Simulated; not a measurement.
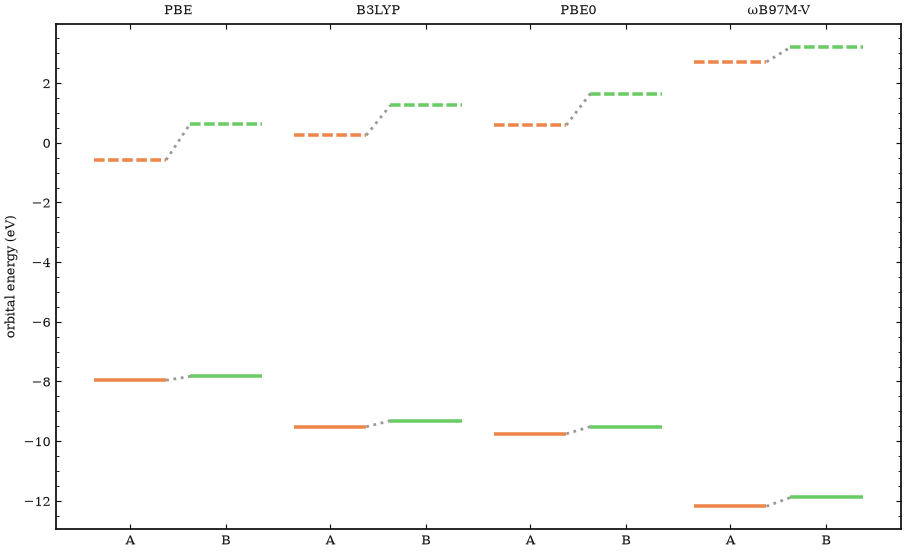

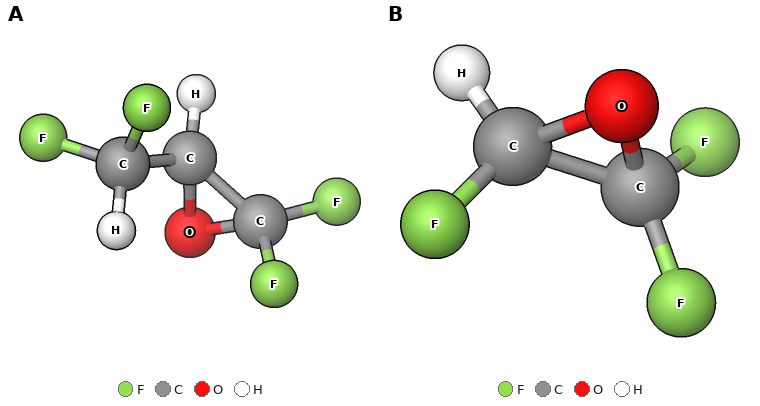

One change: A, C₃H₂F₄O (SMILES FC(F)[C@@H]1OC1(F)F), becomes B, C₂HF₃O (SMILES F[C@H]1OC1(F)F). CHF₂ (bound through C) on C is replaced by F. HOMO (solid) and LUMO (dashed) computed in def2-TZVPP at PBE0-D4/def2-TZVP geometries, both minima by their frequencies, gas phase. Empty levels above zero depend strongly on the basis.

> What does the change do to HOMO and LUMO?

PBE: the HOMO rises by 0.13 eV, the LUMO rises by 1.21 eV, and the separation goes from 7.38 to 8.47 eV. B3LYP: the HOMO rises by 0.21 eV, the LUMO rises by 1.00 eV, and the separation goes from 9.77 to 10.56 eV. PBE0: the HOMO rises by 0.24 eV, the LUMO rises by 1.06 eV, and the separation goes from 10.34 to 11.16 eV. ωB97M-V: the HOMO rises by 0.30 eV, the LUMO rises by 0.49 eV, and the separation goes from 14.89 to 15.09 eV.

> Do the functionals agree on the effect?

They agree on the direction for both levels; the HOMO shift lies between 0.13 and 0.30 eV and the LUMO shift between 0.49 and 1.21 eV, while the separations themselves differ by up to 7.5 eV between functionals.

Caveats: one conformer of each flexible molecule.
